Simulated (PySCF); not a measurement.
Input file:

```
{"job": {"kind": "epr"}, "charge": -3, "multiplicity": 2}
N      1.000579     0.910727     2.834949
C      0.633447     0.564558     1.778372
Fe     0.000528    -0.001825    -0.001076
C      0.107133     1.842629    -0.692943
N      0.164601     2.941778    -1.092424
C     -0.631977    -0.568473    -1.780998
N     -0.998540    -0.913780    -2.838034
C     -1.884720     0.254266     0.527612
N     -2.998269     0.421240     0.849111
C      1.885550    -0.256668    -0.530927
N      2.999663    -0.422027    -0.851193
C     -0.107692    -1.845407     0.692549
N     -0.164258    -2.943803     1.094270
```

Launched as:

```sh
OMP_NUM_THREADS=1 python probes_run.py task.json out
```

Geometry: PBE0-D3(BJ)/def2-SVP.

Computed with UKS PBE0, IGLO-III on C N, def2-TZVP-core on Fe, non-relativistic, mean-field spin-orbit, GIAO in PySCF 2.14.0, density-fitted response routines.

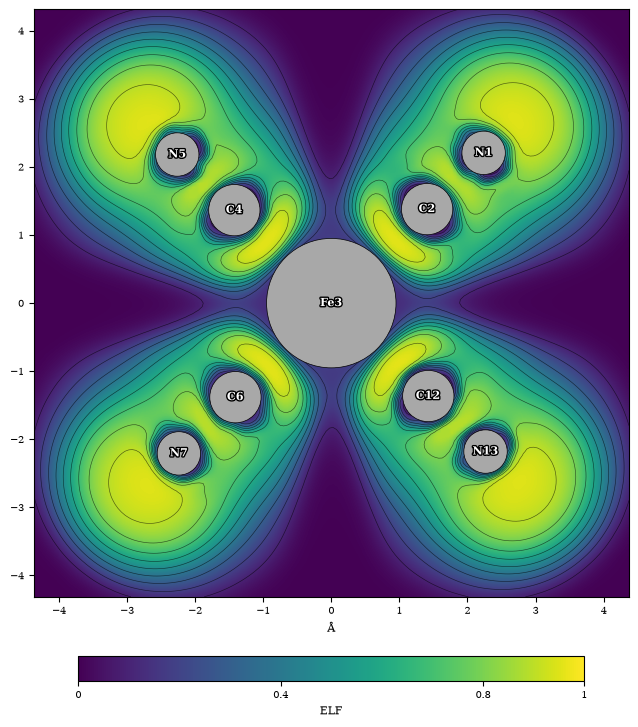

C6FeN6 (hexacyanidoferrate(III)) (charge −3, doublet). ELF on the plane of atoms C2, Fe3 and C4. Grey discs cover the atomic cores.

> What does the map show?

The plane passes through N, C and Fe nuclei.
C–N (1.17 Å): the ELF peaks at about 0.90 between the atoms (a multiple bond).
C–Fe (1.97 Å): the ELF peaks at about 0.95 in the valence shell of C, 0.6 Å from its nucleus, and is about 0.35 at the midpoint.
The ELF also peaks beside N7, N13, N5 and N1, away from the bonds: non-bonding electrons, paired or unpaired.

The PySCF run behind this (13 atoms in its input) needed 25 min of wall time on one thread of Intel Xeon Platinum 8259CL, with a peak memory of 1.8 GiB. The host was shared with other jobs.
